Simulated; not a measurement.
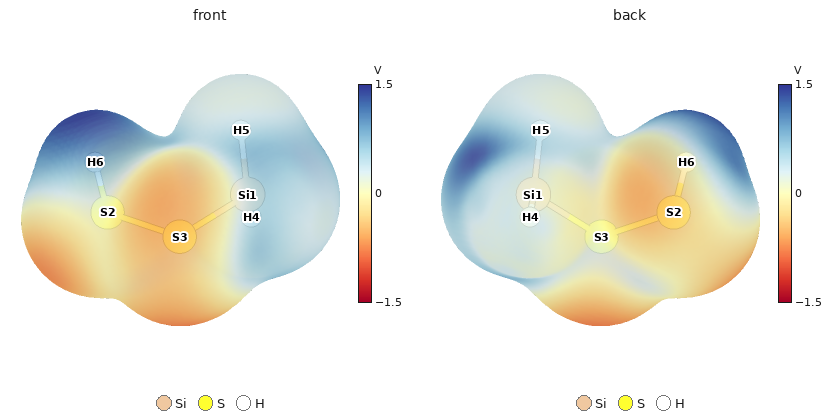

The picture shows: H3S2Si (doublet). The molecular electrostatic potential painted on the density surface at 0.002 e/bohr³, seen from the front and from behind; red is negative and blue positive.

Method: UKS BHLYP-D4/def2-SVP.

```yaml
atoms:
  - { symbol: Si, position_ang: [-0.0098, -0.4346, -1.2050] }
  - { symbol: S, position_ang: [-1.2749, 0.2363, 1.6961] }
  - { symbol: S, position_ang: [0.3613, -0.8080, 0.8774] }
  - { symbol: H, position_ang: [-1.3200, -0.9756, -1.6339] }
  - { symbol: H, position_ang: [0.0912, 1.0092, -1.5268] }
  - { symbol: H, position_ang: [-0.6714, 1.4300, 1.8270] }
```

**Where is the surface potential most negative and most positive?**

The most negative region (about −0.8 V) lies over S2 and S3, the most positive (about +1.4 V) over Si1 and H6.

Timing: the BHLYP-D4/def2-SVP relaxation behind this (6 atoms in its input) needed 28 s of wall time on 2 threads of Arm Neoverse V2, with a peak memory of 0.18 GiB. The host was shared with other jobs. The program was a development build.
